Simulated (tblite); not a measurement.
Geometry relaxation, with input and output: C6H11F3

C6H11F3, computed with GFN2-xTB geometry optimisation, gas phase (tblite 0.8.0).

It belongs to a series of runs on one base structure; here: constitutional isomer.

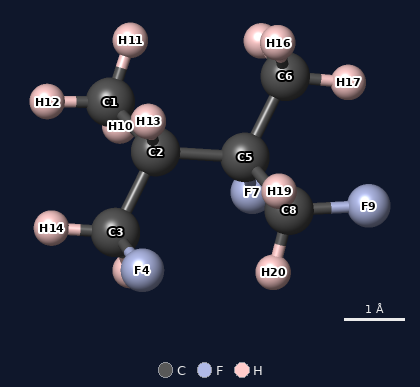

*The input geometry (ball-and-stick view, seen at a tilt; atoms are numbered from 1 in the order of the input).*

Bond lengths as drawn: C–C 1.53 to 1.55 Å, C–F 1.37 to 1.38 Å and C–H 1.09 to 1.12 Å.

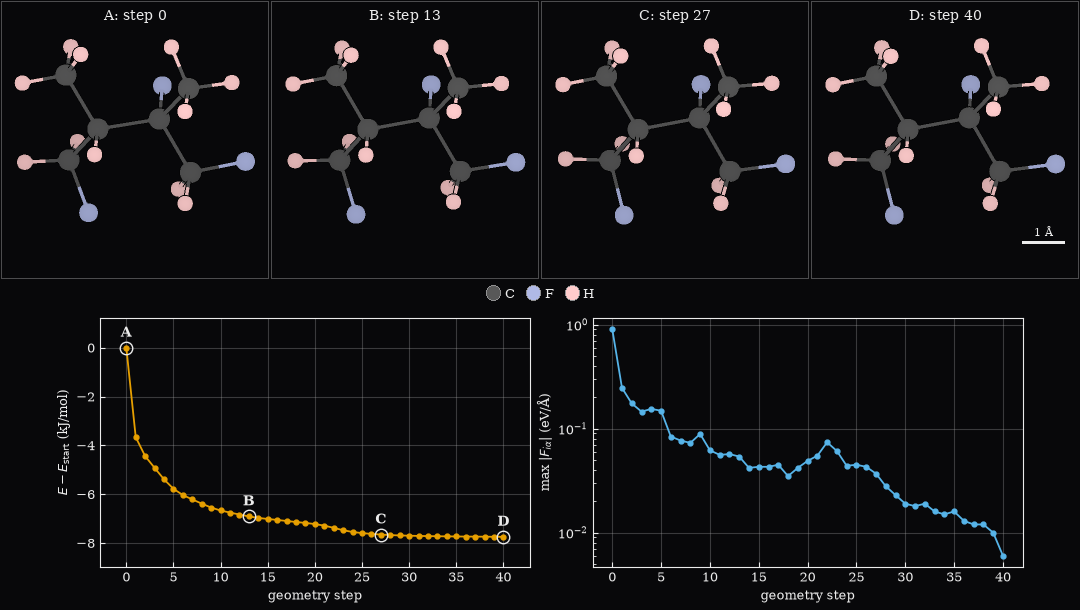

*Frames of the relaxation (ball-and-stick view, seen at a tilt) above the curves, on which the letters mark them (steps are counted from 0).*

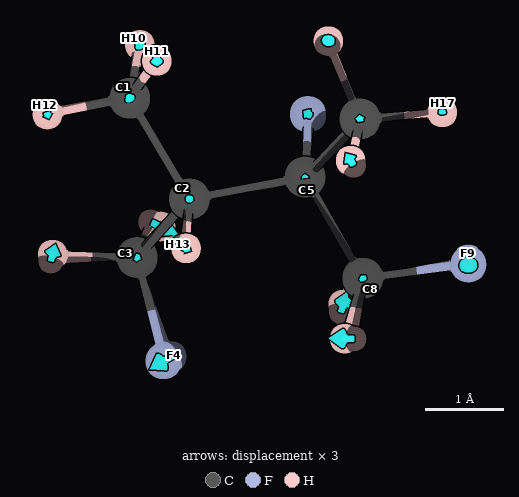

*Start (faint) and end (solid) with the displacements as teal arrows, magnified 3 times (ball-and-stick view, seen at a tilt). The two geometries are laid on each other by the best rigid fit.*

Over 40 geometry steps the energy falls by 7.74 kJ/mol. Largest force component: 0.91 eV/Å at the start, 0.006 eV/Å at the end. The atom that moves furthest after the best rigid fit is H15 (0.14 Å). Largest moves by element: H 0.14 Å, F 0.13 Å, C 0.05 Å. Among the contacts that change: C6–H16 1.109 → 1.086 Å, C2–H13 1.116 → 1.095 Å, C1–C2 1.547 → 1.529 Å, C5–F7 1.381 → 1.396 Å. Among the angles that change: H17–C6–H18 105.8° → 108.2°, C5–C8–F9 109.4° → 111.4°. (Atoms are counted from 1 in the order of the input.)

The input that produced these results follows, with the program's output.

### Input file
```
{"job": {"kind": "relax", "xc": "GFN2-xTB", "basis": "xTB"}, "charge": 0, "multiplicity": 1}
C      1.556600    -1.207600     0.323300
C      0.708200     0.085400     0.354100
C      1.526300     1.199400    -0.290400
F      0.934500     2.403400    -0.003500
C     -0.677200    -0.100400    -0.298700
C     -1.502000    -1.208900     0.354600
F     -0.454400    -0.482300    -1.606800
C     -1.489400     1.204500    -0.334900
F     -2.751900     0.940400    -0.790100
H      1.667100    -1.570300    -0.696700
H      1.086900    -2.001300     0.918300
H      2.542400    -1.036900     0.744200
H      0.548200     0.356800     1.424800
H      2.545200     1.242700     0.087600
H      1.553100     1.111100    -1.380700
H     -1.655300    -1.008700     1.434600
H     -2.476000    -1.305500    -0.118500
H     -1.017400    -2.189800     0.243800
H     -1.586900     1.651100     0.660500
H     -1.063100     1.927600    -1.028500
```

The first line tells a small driver script what to run in tblite; the rest is the geometry in Å.

Run as:
```bash
OMP_NUM_THREADS=1 python <driver script> task.json out
```

### Output
```
step      E/eV     max force
  0    -888.82433    1.111
  1    -888.86230    0.313
  2    -888.87033    0.226
  3    -888.87529    0.169
  4    -888.88017    0.203
  5    -888.88419    0.172
  6    -888.88684    0.108
  7    -888.88869    0.112
  8    -888.89047    0.095
  9    -888.89215    0.112
 10    -888.89339    0.074
 11    -888.89428    0.062
 12    -888.89510    0.064
 13    -888.89591    0.067
 14    -888.89654    0.055
 15    -888.89699    0.047
 16    -888.89740    0.048
 17    -888.89784    0.049
 18    -888.89827    0.047
 19    -888.89867    0.055
 20    -888.89914    0.057
 21    -888.89982    0.072
 22    -888.90075    0.087
 23    -888.90176    0.069
 24    -888.90251    0.054
 25    -888.90298    0.052
 26    -888.90333    0.046
 27    -888.90362    0.037
 28    -888.90383    0.030
 29    -888.90398    0.025
 30    -888.90409    0.021
 31    -888.90419    0.022
 32    -888.90426    0.024
 33    -888.90432    0.020
 34    -888.90437    0.017
 35    -888.90442    0.016
 36    -888.90446    0.013
 37    -888.90448    0.012
 38    -888.90451    0.013
 39    -888.90455    0.012
 40    -888.90457    0.007
```

### Trajectory as extended XYZ (Å, eV, eV/Å), 11 of the 41 frames kept, from step=0 to step=40
```
20
Properties=species:S:1:pos:R:3:forces:R:3 step=0 energy=-888.82433
C     1.5566   -1.2076    0.3233   -0.4950  -0.1720   0.1190
C     0.7082    0.0854    0.3541    0.4570  -0.4370   0.9130
C     1.5263    1.1994   -0.2904   -0.4430   0.0160  -0.2410
F     0.9345    2.4034   -0.0035    0.2210   0.3640   0.0570
C    -0.6772   -0.1004   -0.2987   -0.0570  -0.1630   0.2670
C    -1.5020   -1.2089    0.3546    0.0310  -0.4570   0.7160
F    -0.4544   -0.4823   -1.6068    0.0880  -0.0500  -0.4440
C    -1.4894    1.2045   -0.3349    0.0050  -0.0700   0.0250
F    -2.7519    0.9404   -0.7901   -0.2000   0.0490   0.0290
H     1.6671   -1.5703   -0.6967   -0.0150   0.0800   0.0200
H     1.0869   -2.0013    0.9183    0.0940   0.2850  -0.1860
H     2.5424   -1.0369    0.7442    0.0040   0.1350  -0.0300
H     0.5482    0.3568    1.4248    0.0190  -0.0610  -0.5820
H     2.5452    1.2427    0.0876    0.0990  -0.0230   0.1840
H     1.5531    1.1111   -1.3807   -0.0600  -0.0580  -0.0360
H    -1.6553   -1.0087    1.4346    0.1450  -0.0500  -0.6670
H    -2.4760   -1.3055   -0.1185    0.0110   0.2310  -0.0540
H    -1.0174   -2.1898    0.2438   -0.0180   0.4410   0.0380
H    -1.5869    1.6511    0.6605    0.0460  -0.0960  -0.0450
H    -1.0631    1.9276   -1.0285    0.0690   0.0350  -0.0820
20
Properties=species:S:1:pos:R:3:forces:R:3 step=4 energy=-888.88017
C     1.5484   -1.2130    0.3273   -0.0440   0.0420  -0.0090
C     0.7169    0.0695    0.3710   -0.1220   0.1550  -0.0500
C     1.5116    1.2000   -0.2915    0.0020   0.0200  -0.0160
F     0.9561    2.4264   -0.0004    0.0930  -0.0130   0.0000
C    -0.6747   -0.1169   -0.2897   -0.0180   0.1050  -0.1440
C    -1.5023   -1.2207    0.3636    0.0640   0.0400  -0.0390
F    -0.4481   -0.4838   -1.6179    0.0470  -0.0450   0.0410
C    -1.4879    1.1942   -0.3367    0.0130  -0.0260   0.0030
F    -2.7621    0.9458   -0.7835    0.0330   0.0060   0.0580
H     1.6617   -1.5614   -0.6949   -0.0320   0.0090  -0.0510
H     1.0838   -1.9958    0.9156   -0.0290  -0.0420   0.0300
H     2.5356   -1.0284    0.7389    0.0550   0.0270   0.0180
H     0.5475    0.3580    1.4116   -0.0260   0.0010   0.0670
H     2.5357    1.2391    0.0958   -0.0410  -0.0600   0.0140
H     1.5413    1.1043   -1.3826   -0.0970  -0.0150   0.0590
H    -1.6474   -1.0078    1.4167    0.0220   0.0230   0.0620
H    -2.4724   -1.2858   -0.1196   -0.0390   0.0480  -0.0420
H    -1.0079   -2.1769    0.2474    0.0510  -0.0910  -0.0030
H    -1.5821    1.6417    0.6576    0.0550  -0.0670  -0.0080
H    -1.0588    1.9220   -1.0318    0.0130  -0.1180   0.0100
20
Properties=species:S:1:pos:R:3:forces:R:3 step=8 energy=-888.89047
C     1.5401   -1.2055    0.3278    0.0060   0.0270  -0.0010
C     0.7049    0.0806    0.3724    0.0350  -0.0490   0.0410
C     1.5058    1.2030   -0.2894    0.0120  -0.0050   0.0290
F     0.9814    2.4406    0.0016   -0.0280   0.0190   0.0140
C    -0.6748   -0.1170   -0.2999    0.0250  -0.0690   0.0530
C    -1.4958   -1.2212    0.3588   -0.0170  -0.0090   0.0010
F    -0.4351   -0.4928   -1.6209    0.0210  -0.0040  -0.0070
C    -1.4865    1.1854   -0.3387    0.0040   0.0060  -0.0120
F    -2.7655    0.9488   -0.7702   -0.0320  -0.0100   0.0060
H     1.6509   -1.5526   -0.6980   -0.0360   0.0350   0.0370
H     1.0789   -1.9950    0.9166    0.0200   0.0730  -0.0290
H     2.5326   -1.0199    0.7361   -0.0640   0.0040  -0.0190
H     0.5390    0.3604    1.4169   -0.0660   0.0170   0.0080
H     2.5267    1.2235    0.1009    0.0610  -0.0580  -0.0430
H     1.5174    1.0986   -1.3776   -0.0110   0.0200  -0.0120
H    -1.6375   -1.0034    1.4146    0.0280  -0.0010  -0.0320
H    -2.4700   -1.2695   -0.1239    0.0410  -0.0660   0.0190
H    -0.9983   -2.1808    0.2479   -0.0700   0.0300  -0.0290
H    -1.5670    1.6253    0.6581    0.0570   0.0010   0.0290
H    -1.0523    1.9022   -1.0361    0.0120   0.0360  -0.0520
20
Properties=species:S:1:pos:R:3:forces:R:3 step=12 energy=-888.89510
C     1.5355   -1.1963    0.3284   -0.0010  -0.0170   0.0230
C     0.7013    0.0845    0.3792   -0.0180   0.0220  -0.0080
C     1.5053    1.2039   -0.2847   -0.0110  -0.0060  -0.0120
F     0.9901    2.4461    0.0066    0.0310  -0.0260   0.0430
C    -0.6720   -0.1216   -0.3013   -0.0130   0.0290  -0.0240
C    -1.4938   -1.2223    0.3566   -0.0050  -0.0200  -0.0040
F    -0.4238   -0.4988   -1.6209    0.0100   0.0030   0.0080
C    -1.4832    1.1825   -0.3418    0.0230  -0.0040  -0.0040
F    -2.7683    0.9489   -0.7603    0.0360   0.0120   0.0280
H     1.6384   -1.5417   -0.6967   -0.0070   0.0230  -0.0260
H     1.0778   -1.9843    0.9151   -0.0350  -0.0310   0.0430
H     2.5258   -1.0138    0.7335    0.0570   0.0200   0.0120
H     0.5215    0.3647    1.4221   -0.0070   0.0090  -0.0140
H     2.5331    1.2050    0.0926   -0.0150   0.0220  -0.0420
H     1.5034    1.1007   -1.3741    0.0070   0.0110   0.0110
H    -1.6278   -1.0015    1.4112   -0.0070  -0.0160   0.0130
H    -2.4660   -1.2758   -0.1242   -0.0500  -0.0110   0.0010
H    -1.0057   -2.1832    0.2416    0.0210  -0.0440  -0.0100
H    -1.5473    1.6174    0.6603    0.0200   0.0260  -0.0500
H    -1.0495    1.8964   -1.0460   -0.0350  -0.0030   0.0110
20
Properties=species:S:1:pos:R:3:forces:R:3 step=16 energy=-888.89740
C     1.5340   -1.1943    0.3336   -0.0030   0.0080   0.0060
C     0.6981    0.0863    0.3820    0.0060  -0.0160  -0.0050
C     1.5035    1.2030   -0.2838    0.0060   0.0020  -0.0040
F     1.0002    2.4460    0.0196   -0.0020   0.0070   0.0280
C    -0.6718   -0.1240   -0.3040    0.0020  -0.0210   0.0010
C    -1.4948   -1.2276    0.3536    0.0010  -0.0020  -0.0140
F    -0.4157   -0.5013   -1.6209   -0.0080  -0.0060  -0.0200
C    -1.4779    1.1807   -0.3447   -0.0160   0.0120  -0.0010
F    -2.7664    0.9508   -0.7497   -0.0340  -0.0030   0.0060
H     1.6300   -1.5305   -0.6968    0.0110  -0.0170   0.0430
H     1.0726   -1.9819    0.9214    0.0340   0.0080  -0.0030
H     2.5286   -1.0079    0.7330   -0.0330  -0.0230  -0.0010
H     0.5102    0.3698    1.4220    0.0180   0.0100   0.0010
H     2.5353    1.1988    0.0794    0.0110   0.0030   0.0050
H     1.4962    1.1046   -1.3726   -0.0290   0.0130  -0.0240
H    -1.6238   -1.0053    1.4096   -0.0080  -0.0360  -0.0170
H    -2.4713   -1.2820   -0.1222    0.0110   0.0090   0.0150
H    -1.0071   -2.1903    0.2359    0.0000   0.0160  -0.0040
H    -1.5313    1.6208    0.6539    0.0110   0.0380   0.0160
H    -1.0534    1.8949   -1.0523    0.0190  -0.0020  -0.0300
20
Properties=species:S:1:pos:R:3:forces:R:3 step=20 energy=-888.89914
C     1.5318   -1.1921    0.3399    0.0100  -0.0190  -0.0080
C     0.6963    0.0868    0.3823    0.0070   0.0110  -0.0030
C     1.5029    1.2033   -0.2851   -0.0110   0.0100   0.0070
F     1.0076    2.4453    0.0382   -0.0110   0.0000  -0.0100
C    -0.6728   -0.1264   -0.3071    0.0000   0.0300   0.0190
C    -1.4950   -1.2322    0.3484    0.0040   0.0100   0.0120
F    -0.4128   -0.5039   -1.6249   -0.0260   0.0210   0.0340
C    -1.4770    1.1827   -0.3471    0.0120  -0.0100  -0.0040
F    -2.7709    0.9529   -0.7378    0.0160   0.0240   0.0230
H     1.6277   -1.5288   -0.6884    0.0110  -0.0490  -0.0260
H     1.0763   -1.9809    0.9286   -0.0130  -0.0090   0.0210
H     2.5266   -1.0085    0.7349    0.0220   0.0170   0.0330
H     0.5079    0.3762    1.4210    0.0080  -0.0020  -0.0110
H     2.5386    1.1956    0.0690   -0.0120  -0.0240  -0.0150
H     1.4827    1.1130   -1.3760   -0.0210   0.0320   0.0290
H    -1.6234   -1.0189    1.4054    0.0140   0.0040   0.0180
H    -2.4750   -1.2846   -0.1185    0.0070   0.0020  -0.0340
H    -1.0068   -2.1940    0.2291    0.0010   0.0030  -0.0340
H    -1.5164    1.6344    0.6491   -0.0030  -0.0140  -0.0390
H    -1.0535    1.8907   -1.0640   -0.0150  -0.0370  -0.0100
20
Properties=species:S:1:pos:R:3:forces:R:3 step=24 energy=-888.90251
C     1.5319   -1.1939    0.3505    0.0000   0.0010   0.0130
C     0.6963    0.0870    0.3820   -0.0220  -0.0080   0.0100
C     1.4974    1.2075   -0.2850   -0.0210  -0.0100  -0.0090
F     1.0191    2.4464    0.0748    0.0000  -0.0110   0.0030
C    -0.6737   -0.1266   -0.3051   -0.0230  -0.0030  -0.0130
C    -1.4942   -1.2384    0.3406   -0.0050  -0.0150   0.0220
F    -0.4159   -0.5020   -1.6231    0.0180  -0.0110  -0.0330
C    -1.4722    1.1841   -0.3535   -0.0030   0.0260   0.0180
F    -2.7788    0.9650   -0.7047    0.0220  -0.0190  -0.0040
H     1.6275   -1.5443   -0.6745    0.0180  -0.0120   0.0140
H     1.0811   -1.9785    0.9496   -0.0430   0.0170   0.0030
H     2.5247   -1.0048    0.7491    0.0240   0.0170  -0.0100
H     0.5065    0.3887    1.4165    0.0070  -0.0440   0.0300
H     2.5415    1.1790    0.0421   -0.0180   0.0110  -0.0230
H     1.4442    1.1431   -1.3753    0.0140   0.0090  -0.0100
H    -1.6168   -1.0467    1.4021    0.0120   0.0280   0.0240
H    -2.4765   -1.2869   -0.1227    0.0140   0.0240  -0.0250
H    -1.0057   -2.1974    0.2011    0.0100  -0.0050  -0.0280
H    -1.4847    1.6605    0.6293    0.0100   0.0170   0.0370
H    -1.0568    1.8688   -1.0967   -0.0130  -0.0100  -0.0200
20
Properties=species:S:1:pos:R:3:forces:R:3 step=28 energy=-888.90383
C     1.5321   -1.1943    0.3560   -0.0040   0.0020  -0.0010
C     0.6941    0.0855    0.3828    0.0140   0.0040  -0.0070
C     1.4921    1.2076   -0.2860    0.0030   0.0050  -0.0030
F     1.0226    2.4454    0.0883   -0.0150  -0.0030   0.0020
C    -0.6752   -0.1275   -0.3055    0.0220   0.0060   0.0040
C    -1.4939   -1.2413    0.3393    0.0100   0.0170  -0.0220
F    -0.4150   -0.5023   -1.6250   -0.0020   0.0040   0.0170
C    -1.4699    1.1867   -0.3533    0.0060  -0.0150  -0.0030
F    -2.7791    0.9665   -0.6928   -0.0030  -0.0080   0.0120
H     1.6303   -1.5515   -0.6664    0.0060  -0.0020   0.0090
H     1.0759   -1.9741    0.9578   -0.0030   0.0120   0.0080
H     2.5259   -1.0007    0.7525   -0.0160  -0.0030   0.0020
H     0.5066    0.3848    1.4191   -0.0020  -0.0280  -0.0040
H     2.5394    1.1744    0.0285    0.0010   0.0050  -0.0030
H     1.4319    1.1548   -1.3767   -0.0110  -0.0120  -0.0040
H    -1.6120   -1.0523    1.4029    0.0050  -0.0020  -0.0280
H    -2.4749   -1.2841   -0.1274   -0.0040   0.0060   0.0130
H    -1.0044   -2.1986    0.1871   -0.0080   0.0070   0.0090
H    -1.4713    1.6719    0.6267    0.0070  -0.0030  -0.0170
H    -1.0604    1.8596   -1.1110   -0.0050   0.0060   0.0160
20
Properties=species:S:1:pos:R:3:forces:R:3 step=32 energy=-888.90426
C     1.5317   -1.1944    0.3581    0.0050  -0.0060  -0.0020
C     0.6953    0.0853    0.3822   -0.0030  -0.0050   0.0010
C     1.4906    1.2085   -0.2869    0.0000  -0.0010   0.0050
F     1.0212    2.4443    0.0940   -0.0050   0.0010  -0.0070
C    -0.6732   -0.1268   -0.3057   -0.0060  -0.0040  -0.0120
C    -1.4926   -1.2405    0.3358   -0.0060  -0.0060   0.0060
F    -0.4141   -0.5018   -1.6246    0.0140   0.0030  -0.0190
C    -1.4685    1.1862   -0.3537   -0.0020   0.0060  -0.0020
F    -2.7795    0.9653   -0.6855   -0.0010  -0.0060   0.0090
H     1.6325   -1.5553   -0.6622   -0.0030  -0.0070  -0.0080
H     1.0734   -1.9705    0.9628    0.0020  -0.0010   0.0040
H     2.5244   -0.9997    0.7550    0.0050  -0.0040   0.0140
H     0.5067    0.3788    1.4196    0.0010   0.0080   0.0000
H     2.5392    1.1742    0.0226    0.0060   0.0110  -0.0010
H     1.4249    1.1575   -1.3777   -0.0080  -0.0040   0.0070
H    -1.6094   -1.0546    1.3992    0.0020   0.0070   0.0100
H    -2.4751   -1.2813   -0.1274   -0.0030   0.0070  -0.0030
H    -1.0052   -2.1982    0.1827   -0.0010  -0.0040  -0.0040
H    -1.4647    1.6762    0.6233    0.0040  -0.0040   0.0060
H    -1.0628    1.8575   -1.1144   -0.0020   0.0100  -0.0030
20
Properties=species:S:1:pos:R:3:forces:R:3 step=36 energy=-888.90446
C     1.5325   -1.1956    0.3586   -0.0010   0.0010   0.0070
C     0.6959    0.0842    0.3819    0.0020   0.0000   0.0010
C     1.4901    1.2087   -0.2865   -0.0030  -0.0010  -0.0030
F     1.0186    2.4438    0.0940   -0.0010   0.0000  -0.0010
C    -0.6723   -0.1271   -0.3080    0.0070   0.0000   0.0020
C    -1.4927   -1.2402    0.3346    0.0030   0.0050  -0.0060
F    -0.4109   -0.5005   -1.6273   -0.0010   0.0030   0.0060
C    -1.4679    1.1864   -0.3542    0.0030  -0.0030   0.0020
F    -2.7798    0.9634   -0.6808   -0.0010   0.0060   0.0010
H     1.6333   -1.5583   -0.6616    0.0030  -0.0010   0.0130
H     1.0725   -1.9692    0.9653    0.0040  -0.0090  -0.0050
H     2.5243   -1.0005    0.7585   -0.0010  -0.0060  -0.0050
H     0.5069    0.3769    1.4195   -0.0030   0.0080  -0.0030
H     2.5399    1.1771    0.0202   -0.0070   0.0040   0.0010
H     1.4209    1.1569   -1.3768    0.0030  -0.0010  -0.0040
H    -1.6078   -1.0534    1.3985    0.0040   0.0030  -0.0070
H    -2.4759   -1.2786   -0.1275    0.0020  -0.0010   0.0010
H    -1.0063   -2.1985    0.1808   -0.0070   0.0010  -0.0020
H    -1.4616    1.6762    0.6230    0.0040  -0.0070   0.0040
H    -1.0649    1.8591   -1.1153   -0.0090  -0.0020  -0.0030
20
Properties=species:S:1:pos:R:3:forces:R:3 step=40 energy=-888.90457
C     1.5326   -1.1964    0.3606   -0.0010  -0.0020   0.0020
C     0.6965    0.0838    0.3820   -0.0020   0.0040   0.0010
C     1.4892    1.2087   -0.2870    0.0020   0.0030  -0.0040
F     1.0168    2.4434    0.0941   -0.0050  -0.0020  -0.0030
C    -0.6710   -0.1271   -0.3090   -0.0060   0.0030  -0.0010
C    -1.4923   -1.2395    0.3330   -0.0010  -0.0040   0.0000
F    -0.4090   -0.4992   -1.6283    0.0000  -0.0020  -0.0010
C    -1.4672    1.1862   -0.3540   -0.0040   0.0020   0.0010
F    -2.7803    0.9637   -0.6772    0.0010   0.0000   0.0050
H     1.6343   -1.5605   -0.6586    0.0020   0.0020  -0.0050
H     1.0728   -1.9708    0.9662   -0.0040  -0.0030   0.0050
H     2.5246   -1.0024    0.7602    0.0050   0.0020   0.0030
H     0.5064    0.3783    1.4189   -0.0010   0.0020   0.0010
H     2.5391    1.1795    0.0188    0.0020  -0.0040   0.0020
H     1.4189    1.1568   -1.3772    0.0050   0.0000  -0.0040
H    -1.6058   -1.0523    1.3968    0.0020   0.0000  -0.0020
H    -2.4761   -1.2770   -0.1277   -0.0020   0.0040  -0.0030
H    -1.0084   -2.1988    0.1786    0.0030  -0.0020  -0.0020
H    -1.4582    1.6750    0.6238    0.0030   0.0000  -0.0010
H    -1.0681    1.8593   -1.1169    0.0010  -0.0030   0.0050
```

### Key numbers

| quantity | value |
| --- | --- |
| outcome | converged |
| total energy | −888.9046 eV |
| hardware | 1 CPU thread, shared host |
| wall time | 0.8 s |
| peak memory | 0.18 GiB |

Hardware: one thread of AMD EPYC. The machine was shared with other jobs.
